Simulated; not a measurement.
System: Po³⁶⁺ (Z = 84, 48 electrons), configuration [Kr] 4d10 4f2 (high spin). Level of theory: scalar-relativistic Kohn-Sham, PBE, spin-polarised, spherical densities, finite nucleus. Computed with the in-house radial solver.

```
Z 84
configuration [Kr] 4d5 4d5 4f2
relativity scalar-relativistic
functional pbe,pbe
spin polarised
nucleus finite rms 5.5628 fm
c 137.035999084
```

Wanted: the number of electrons inside radius r (solid) and the radial density 4πr²ρ (dashed).

The count levels off at 48 electrons. Half of them lie within 0.181 bohr, 90 % within 0.451 bohr and 99 % within 0.644 bohr. The radial density has minima at 0.0199, 0.0859 and 0.249 bohr, where the count stands at 1.9, 11.1 and 29.3; these part the shells that the density resolves.

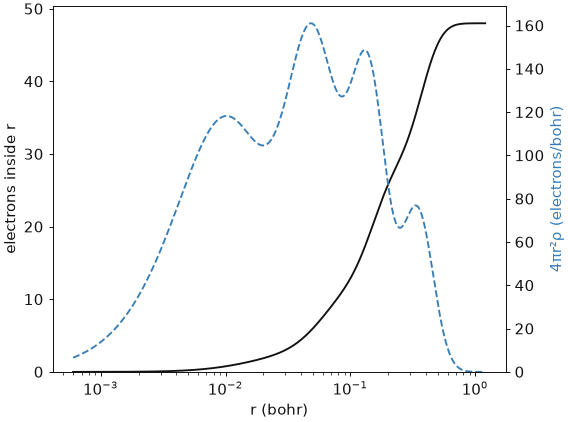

The run behind this took 0.2 s of wall time on one thread (processor not recorded).
